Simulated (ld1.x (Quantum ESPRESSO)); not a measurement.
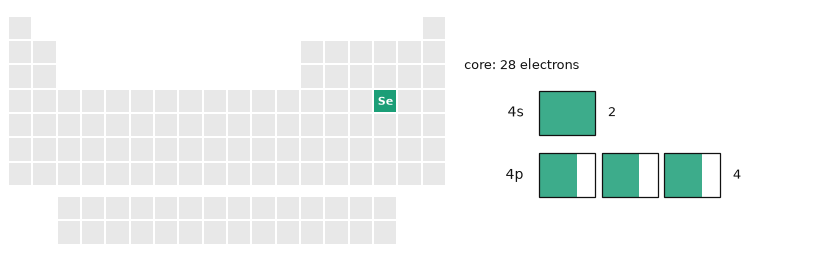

Left, the place of selenium in the periodic table; right, the valence shells of the reference configuration: a box for each of the 2l + 1 orbitals, shaded by the share of the shell that is filled, with the electron count at the right.

# Run report: Se, pseudopotential generation (part 1 of 2)

- system: selenium (Se, Z = 34), core [Ar] 3d10, reference valence 4s2 4p4, valence charge 6.
- method: ultrasoft potential, LDA (PZ), scalar-relativistic, made with ld1.x (Quantum ESPRESSO) 7.5

**The input**
```
 &input
   title='Se', zed=34., rel=1, dft='PZ', iswitch=3,
   config='[Ar] 3d10 4s2 4p4',
   nld=2, rlderiv=1.75, eminld=-3.0, emaxld=5.0, deld=0.02
 /
 &inputp
   pseudotype=3, tm=.true., lloc=-1, rcloc=1.15,
   nlcc=.true., rcore=0.90,
   which_augfun='PSQ', rmatch_augfun_nc=.true.,
   file_pseudopw='Se.UPF', file_wfcaegen='ae.wfc', file_wfcncgen='nc.wfc', file_beta='beta', file_chi='chi', file_wfcusgen='us.wfc'
 /
4
4S  1  0   2.00   0.00  1.30  1.50  0.0
4S  1  0   0.00  -0.90  1.30  1.50  0.0
4P  2  1   4.00   0.00  1.40  1.60  0.0
4P  2  1   0.00   2.20  1.40  1.60  0.0
 &test
   configts(1)='4s2 4p4'
 /
```

**Input of the test run**
```
 &input
   title='Se', zed=34., rel=1, dft='PZ', iswitch=2,
   config='[Ar] 3d10 4s2 4p4'
 /
 &test
   file_pseudo='Se.UPF', nconf=10,
   configts(1)='4s2 4p4',
   configts(2)='4s2 4p3',
   configts(3)='4s2 4p2',
   configts(4)='4s2 4p1',
   configts(5)='4s2 4p4.3',
   configts(6)='4s2 4p3.5',
   configts(7)='4s1 4p4',
   configts(8)='4s2 4p0',
   configts(9)='4s2 4p4', lsdts(9)=1,
   configts(10)='4s2 4p3', lsdts(10)=1
 /
```

Hardware: 1 CPU thread, shared host.

Command:
```bash
ld1.x < Se.in > Se.out
```

**The program's output**
```
     Program LD1 v.7.5
     --------------------------- All-electron run ----------------------------

     Se
     scalar relativistic calculation

     atomic number is 34.00
     dft =PZ   lsd =0 sic =0 latt =0  beta=0.20 tr2=1.0E-14
     Exchange-correlation= PZ
                           (   1   1   0   0   0   0   0)
     mesh =1211 r(mesh) =  99.34906 a.u. xmin = -7.00 dx = 0.01250
     1 Ry =  13.60569312 eV, c = 137.03599908

     n l     nl                  e(Ry)          e(Ha)          e(eV)
     1 0     1S 1( 2.00)      -917.5336      -458.7668    -12483.6809
     2 0     2S 1( 2.00)      -117.9444       -58.9722     -1604.7146
     2 1     2P 1( 6.00)      -103.8482       -51.9241     -1412.9274
     3 0     3S 1( 2.00)       -15.6306        -7.8153      -212.6652
     3 1     3P 1( 6.00)       -11.2234        -5.6117      -152.7024
     3 2     3D 1(10.00)        -3.9239        -1.9619       -53.3868
     4 0     4S 1( 2.00)        -1.2852        -0.6426       -17.4855
     4 1     4P 1( 4.00)        -0.4896        -0.2448        -6.6608

     final scf error:  6.2E-15 reached in  25 iterations

     Etot =   -4853.574020 Ry,   -2426.787010 Ha,  -66036.238660 eV

     Ekin =    4950.988152 Ry,    2475.494076 Ha,   67361.625452 eV
     Encl =  -11707.512851 Ry,   -5853.756426 Ha, -159288.827085 eV
     Eh   =    2072.104553 Ry,    1036.052276 Ha,   28192.418660 eV
     Exc  =    -169.153873 Ry,     -84.576937 Ha,   -2301.455687 eV

     normalization and overlap integrals

     s(1S/1S) =  1.000000  <r> =   0.0441  <r2> =    0.0026  r(max) =   0.0287
     s(2S/2S) =  1.000000  <r> =   0.1962  <r2> =    0.0454  r(max) =   0.1651
     s(2P/2P) =  1.000000  <r> =   0.1713  <r2> =    0.0359  r(max) =   0.1318
     s(3S/3S) =  1.000000  <r> =   0.5752  <r2> =    0.3812  r(max) =   0.5021
     s(3P/3P) =  1.000000  <r> =   0.5904  <r2> =    0.4093  r(max) =   0.5021
     s(3D/3D) =  1.000000  <r> =   0.6311  <r2> =    0.4989  r(max) =   0.4487
     s(4S/4S) =  1.000000  <r> =   1.7891  <r2> =    3.6858  r(max) =   1.5085
     s(4P/4P) =  1.000000  <r> =   2.2974  <r2> =    6.2508  r(max) =   1.7970

     ------------------------ End of All-electron run ------------------------

     --------------------- Generating US pseudopotential ---------------------

      Generating local potential from pseudized AE potential:
      Matching radius rcloc =   1.1500

      Local pseudo, rcloc= 1.160 Estimated cut-off energy=    18.24 Ry

      Computing core charge for nlcc:

       r > 0.90 : true rho core
       r < 0.90 : rho core = a sin(br)/r    a=  22.17  b=   2.89

      Integrated core pseudo-charge :   9.77
      Wfc-us  4S rcutus= 1.490  Estimated cut-off energy=    19.95 Ry
      Wfc-us  4S rcutus= 1.490  Estimated cut-off energy=    20.49 Ry
      Wfc-us  4P rcutus= 1.606  Estimated cut-off energy=    28.39 Ry
      Wfc-us  4P rcutus= 1.606  Estimated cut-off energy=    33.18 Ry

     Q pseudized with Bessel functions
     Expected ecutrho=     140.8336 due to l1=  1   l2=  1

     ------------------- End of pseudopotential generation -------------------

     --------------------------- All-electron run ----------------------------

     Se
     scalar relativistic calculation

     atomic number is 34.00
     dft =PZ   lsd =0 sic =0 latt =0  beta=0.20 tr2=1.0E-14
     Exchange-correlation= PZ
                           (   1   1   0   0   0   0   0)
     mesh =1211 r(mesh) =  99.34906 a.u. xmin = -7.00 dx = 0.01250
     1 Ry =  13.60569312 eV, c = 137.03599908

     n l     nl                  e(Ry)          e(Ha)          e(eV)
     1 0     1S 1( 2.00)      -917.5336      -458.7668    -12483.6809
     2 0     2S 1( 2.00)      -117.9444       -58.9722     -1604.7146
     2 1     2P 1( 6.00)      -103.8482       -51.9241     -1412.9274
     3 0     3S 1( 2.00)       -15.6306        -7.8153      -212.6652
     3 1     3P 1( 6.00)       -11.2234        -5.6117      -152.7024
     3 2     3D 1(10.00)        -3.9239        -1.9619       -53.3868
     4 0     4S 1( 2.00)        -1.2852        -0.6426       -17.4855
     4 1     4P 1( 4.00)        -0.4896        -0.2448        -6.6608

     final scf error:  6.2E-15 reached in  25 iterations

     Etot =   -4853.574020 Ry,   -2426.787010 Ha,  -66036.238660 eV

     Ekin =    4950.988152 Ry,    2475.494076 Ha,   67361.625452 eV
     Encl =  -11707.512851 Ry,   -5853.756426 Ha, -159288.827085 eV
     Eh   =    2072.104553 Ry,    1036.052276 Ha,   28192.418660 eV
     Exc  =    -169.153873 Ry,     -84.576937 Ha,   -2301.455687 eV

     normalization and overlap integrals

     s(1S/1S) =  1.000000  <r> =   0.0441  <r2> =    0.0026  r(max) =   0.0287
     s(2S/2S) =  1.000000  <r> =   0.1962  <r2> =    0.0454  r(max) =   0.1651
     s(2P/2P) =  1.000000  <r> =   0.1713  <r2> =    0.0359  r(max) =   0.1318
     s(3S/3S) =  1.000000  <r> =   0.5752  <r2> =    0.3812  r(max) =   0.5021
     s(3P/3P) =  1.000000  <r> =   0.5904  <r2> =    0.4093  r(max) =   0.5021
     s(3D/3D) =  1.000000  <r> =   0.6311  <r2> =    0.4989  r(max) =   0.4487
     s(4S/4S) =  1.000000  <r> =   1.7891  <r2> =    3.6858  r(max) =   1.5085
     s(4P/4P) =  1.000000  <r> =   2.2974  <r2> =    6.2508  r(max) =   1.7970

     ------------------------ End of All-electron run ------------------------

     Computing logarithmic derivative in   1.74178
     Computing logarithmic derivative in   1.74178
     Computing the partial wave expansion
     R is outside the sphere for l=    0 j= 0.00
     R is outside the sphere for l=    0 j= 0.00
     R is outside the sphere for l=    1 j= 0.00
     R is outside the sphere for l=    1 j= 0.00

     ---------------------- Testing the pseudopotential ----------------------

     Se
     scalar relativistic calculation

     atomic number is 34.00   valence charge is  6.00
     dft =PZ   lsd =0 sic =0 latt =0  beta=0.20 tr2=1.0E-14
     mesh =1211 r(mesh) =  99.34906 xmin = -7.00 dx = 0.01250

     n l     nl             e AE (Ry)        e PS (Ry)    De AE-PS (Ry)
     1 0     4S   1( 2.00)       -1.28516       -1.28517        0.00001
     2 1     4P   1( 4.00)       -0.48956       -0.48956        0.00000

     eps = 8.8E-15  iter =  3

     Etot =   -4853.574020 Ry,   -2426.787010 Ha,  -66036.238660 eV
     Etotps =   -37.924357 Ry,     -18.962178 Ha,    -515.987157 eV

     Ekin =       6.207848 Ry,       3.103924 Ha,      84.462072 eV
     Encl =     -42.205123 Ry,     -21.102561 Ha,    -574.229946 eV
     Ehrt =      15.380200 Ry,       7.690100 Ha,     209.258284 eV
     Ecxc =     -23.918165 Ry,     -11.959083 Ha,    -325.423215 eV
     (Ecc =     -18.887503 Ry,      -9.443751 Ha,    -256.977568 eV)
     Epseu=       6.610883 Ry,       3.305442 Ha,      89.945648 eV

     ---------------------- End of pseudopotential test ----------------------
```

**Output of the test run (extracts)**
```
     ---------------------- Testing the pseudopotential ----------------------

     Se
     scalar relativistic calculation

     atomic number is 34.00   valence charge is  6.00
     dft =PZ   lsd =0 sic =0 latt =0  beta=0.20 tr2=1.0E-14
     mesh =1211 r(mesh) =  99.34906 xmin = -7.00 dx = 0.01250

     n l     nl             e AE (Ry)        e PS (Ry)    De AE-PS (Ry)
     1 0     4S   1( 2.00)       -1.28516       -1.28517        0.00001
     2 1     4P   1( 4.00)       -0.48956       -0.48956        0.00000

     eps = 8.8E-15  iter =  3

     Etot =   -4853.574020 Ry,   -2426.787010 Ha,  -66036.238661 eV
     Etotps =   -37.924357 Ry,     -18.962178 Ha,    -515.987157 eV

     Ekin =       6.207848 Ry,       3.103924 Ha,      84.462072 eV
     Encl =     -42.205123 Ry,     -21.102561 Ha,    -574.229946 eV
     Ehrt =      15.380200 Ry,       7.690100 Ha,     209.258284 eV
     Ecxc =     -23.918165 Ry,     -11.959083 Ha,    -325.423215 eV
     (Ecc =     -18.887503 Ry,      -9.443751 Ha,    -256.977568 eV)
     Epseu=       6.610883 Ry,       3.305442 Ha,      89.945648 eV

     ---------------------- End of pseudopotential test ----------------------

     ---------------------- Testing the pseudopotential ----------------------

     Se
     scalar relativistic calculation

     atomic number is 34.00   valence charge is  6.00
     dft =PZ   lsd =0 sic =0 latt =0  beta=0.20 tr2=1.0E-14
     mesh =1211 r(mesh) =  99.34906 xmin = -7.00 dx = 0.01250

     n l     nl             e AE (Ry)        e PS (Ry)    De AE-PS (Ry)
     1 0     4S   1( 2.00)       -1.99043       -1.99171        0.00128
     2 1     4P   1( 3.00)       -1.14576       -1.14641        0.00065

     eps = 9.2E-15  iter =  7

     Etot =   -4852.764894 Ry,   -2426.382447 Ha,  -66025.229941 eV
     Etotps =   -37.114867 Ry,     -18.557433 Ha,    -504.973489 eV
     dEtot_ae =       0.809126 Ry
     dEtot_ps =       0.809490 Ry,   Delta E=      -0.000364 Ry

     Ekin =       5.687634 Ry,       2.843817 Ha,      77.384208 eV
     Encl =     -37.428531 Ry,     -18.714265 Ha,    -509.241101 eV
     Ehrt =      11.511148 Ry,       5.755574 Ha,     156.617147 eV
     Ecxc =     -23.309343 Ry,     -11.654671 Ha,    -317.139767 eV
     (Ecc =     -18.887503 Ry,      -9.443751 Ha,    -256.977568 eV)
     Epseu=       6.424224 Ry,       3.212112 Ha,      87.406024 eV

     ---------------------- End of pseudopotential test ----------------------

     ---------------------- Testing the pseudopotential ----------------------

     Se
     scalar relativistic calculation

     atomic number is 34.00   valence charge is  6.00
     dft =PZ   lsd =0 sic =0 latt =0  beta=0.20 tr2=1.0E-14
     mesh =1211 r(mesh) =  99.34906 xmin = -7.00 dx = 0.01250

     n l     nl             e AE (Ry)        e PS (Ry)    De AE-PS (Ry)
     1 0     4S   1( 2.00)       -2.78636       -2.79115        0.00479
     2 1     4P   1( 2.00)       -1.88946       -1.89244        0.00298

     eps = 1.9E-15  iter =  7

     Etot =   -4851.253885 Ry,   -2425.626942 Ha,  -66004.671617 eV
     Etotps =   -35.601985 Ry,     -17.800992 Ha,    -484.389678 eV
     dEtot_ae =       2.320135 Ry
     dEtot_ps =       2.322372 Ry,   Delta E=      -0.002237 Ry

     Ekin =       4.835421 Ry,       2.417711 Ha,      65.789258 eV
     Encl =     -31.749410 Ry,     -15.874705 Ha,    -431.972727 eV
     Ehrt =       7.875443 Ry,       3.937721 Ha,     107.150861 eV
     Ecxc =     -22.591691 Ry,     -11.295846 Ha,    -307.375621 eV
     (Ecc =     -18.887503 Ry,      -9.443751 Ha,    -256.977568 eV)
     Epseu=       6.028252 Ry,       3.014126 Ha,      82.018551 eV

     ---------------------- End of pseudopotential test ----------------------

     ---------------------- Testing the pseudopotential ----------------------

     Se
     scalar relativistic calculation

     atomic number is 34.00   valence charge is  6.00
     dft =PZ   lsd =0 sic =0 latt =0  beta=0.20 tr2=1.0E-14
     mesh =1211 r(mesh) =  99.34906 xmin = -7.00 dx = 0.01250

     n l     nl             e AE (Ry)        e PS (Ry)    De AE-PS (Ry)
     1 0     4S   1( 2.00)       -3.65173       -3.66361        0.01188  !
     2 1     4P   1( 1.00)       -2.70115       -2.70944        0.00830  !

     eps = 2.8E-16  iter =  7

     Etot =   -4848.963964 Ry,   -2424.481982 Ha,  -65973.515664 eV
     Etotps =   -33.306373 Ry,     -16.653186 Ha,    -453.156286 eV
     dEtot_ae =       4.610055 Ry
     dEtot_ps =       4.617984 Ry,   Delta E=      -0.007929 Ry

     Ekin =       3.644333 Ry,       1.822167 Ha,      49.583679 eV
     Encl =     -25.279272 Ry,     -12.639636 Ha,    -343.942023 eV
     Ehrt =       4.733423 Ry,       2.366712 Ha,      64.401506 eV
     Ecxc =     -21.795464 Ry,     -10.897732 Ha,    -296.542394 eV
     (Ecc =     -18.887503 Ry,      -9.443751 Ha,    -256.977568 eV)
     Epseu=       5.390607 Ry,       2.695304 Ha,      73.342945 eV

     ---------------------- End of pseudopotential test ----------------------

     ---------------------- Testing the pseudopotential ----------------------

     Se
     scalar relativistic calculation

     atomic number is 34.00   valence charge is  6.00
     dft =PZ   lsd =0 sic =0 latt =0  beta=0.20 tr2=1.0E-14
     mesh =1211 r(mesh) =  99.34906 xmin = -7.00 dx = 0.01250

     n l     nl             e AE (Ry)        e PS (Ry)    De AE-PS (Ry)
     1 0     4S   1( 2.00)       -1.09666       -1.09655       -0.00011
     2 1     4P   1( 4.30)       -0.31452       -0.31449       -0.00003

     eps = 2.2E-15  iter =  6

     Etot =   -4853.694314 Ry,   -2426.847157 Ha,  -66037.875349 eV
     Etotps =   -38.044668 Ry,     -19.022334 Ha,    -517.624077 eV
     dEtot_ae =      -0.120294 Ry
     dEtot_ps =      -0.120311 Ry,   Delta E=       0.000017 Ry

     Ekin =       6.299428 Ry,       3.149714 Ha,      85.708082 eV
     Encl =     -43.432060 Ry,     -21.716030 Ha,    -590.923282 eV
     Ehrt =      16.528046 Ry,       8.264023 Ha,     224.875526 eV
     Ecxc =     -24.072819 Ry,     -12.036409 Ha,    -327.527386 eV
     (Ecc =     -18.887503 Ry,      -9.443751 Ha,    -256.977568 eV)
     Epseu=       6.632737 Ry,       3.316368 Ha,      90.242983 eV

     ---------------------- End of pseudopotential test ----------------------
```

(Continued in part 2.) Outcome of the run: generated.

The calculation behind this needed 1.2 s (wall time) on one thread (processor not recorded).
